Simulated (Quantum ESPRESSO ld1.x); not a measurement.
For Cm⁺ in [Rn] 5f7 7s2, the spin moment of the 5f shell is fixed at a series of values. Method: scalar-relativistic Kohn-Sham, LDA (Slater exchange, Perdew-Zunger correlation), spin-polarised, spherical densities, point nucleus; computed with Quantum ESPRESSO ld1.x 7.5. Wanted, and plotted below: the energy and the exchange splitting.

The energy falls with the moment, to −6.34 eV at M = 7 μB, the largest moment run, in line with Hund's first rule (at fractional spins the functional's fractional-spin error adds to the fall). A fit E = −I M²/4 gives an exchange integral I of about 0.52 eV, and the exchange splitting grows nearly in proportion to M, to 3.63 eV (0.52 eV per μB).

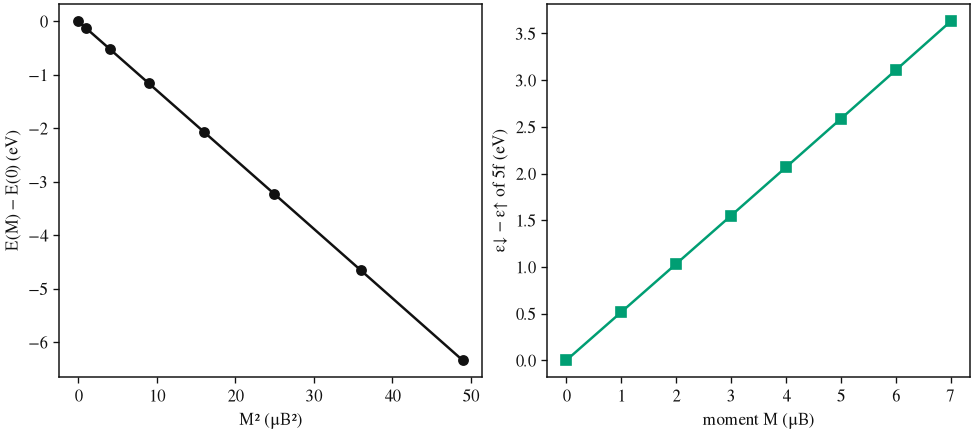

Cost: 8 timed runs behind this took 1.5 to 2.2 s of wall time each (median 1.8 s), on one thread (processor not recorded).
